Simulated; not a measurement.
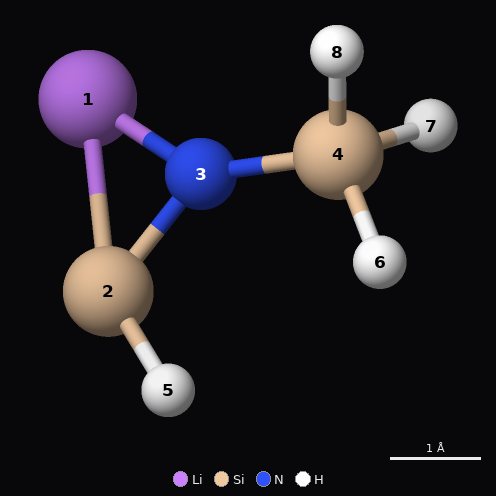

The view is orthographic, and the bar gives the scale. Computed geometry: PBE0-D4/def2-TZVP optimisation. No frequency run is at hand to confirm it as a minimum.

Reconstruct the coordinates (Å) as seen: x to the right, y up, z towards the viewer, origin at the mean of the atomic positions.

```xyz
8
H4LiNSi2
Li  -1.89   1.06  -1.44
Si  -1.66  -1.09  -0.42
N   -0.62   0.22  -0.42
Si   0.92   0.44   0.30
H   -0.99  -2.20   0.40
H    1.38  -0.77   1.05
H    1.95   0.76  -0.72
H    0.90   1.59   1.26
```

The PBE0-D4/def2-TZVP relaxation behind this (8 atoms in its input) needed 2.3 min of wall time on 2 threads of Arm Neoverse V2. The host was shared, so the time is rough. The program was a development build.
